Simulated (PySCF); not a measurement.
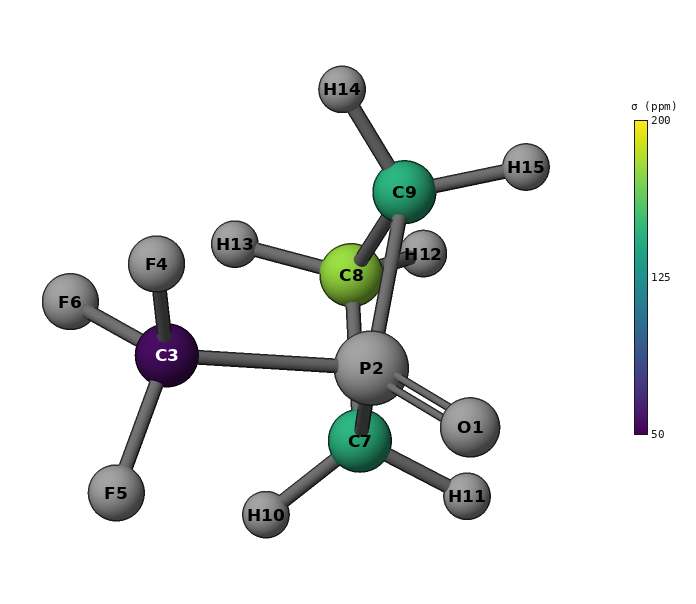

Atoms are coloured by their isotropic NMR shieldings (C only, the others grey). Computed geometry: GFN2-xTB optimisation. No frequency run is at hand to confirm it as a minimum. Level of theory: GIAO PBE0/pcSseg-1 NMR shielding, non-relativistic, gas phase (PySCF 2.14.0).

Question: Which C atom is the most shielded (lowest chemical shift)?

Answer: C8 (176.4 ppm).

Question: Which C atom is the least shielded (highest chemical shift)?

Answer: C3 (55.2 ppm).

Question: How wide is the range of C shifts?

Answer: 121.2 ppm.

List the isotropic NMR shieldings of the C atoms.

| atom | σ (ppm) |
| --- | --- |
| C3 | 55.2 |
| C7 | 145.7 |
| C8 | 176.4 |
| C9 | 145.8 |

The geometry is semi-empirical. Around P such bond lengths and angles can be off by a tenth of an ångström or more and by several degrees, and values that hang on the shape move with them.

The PBE0/pcSseg-1 NMR shielding run behind this (15 atoms in its input) took 61 s of wall time on one thread of Arm Neoverse N1, with a peak memory of 0.84 GiB. The host was shared with other jobs, which can slow a run.
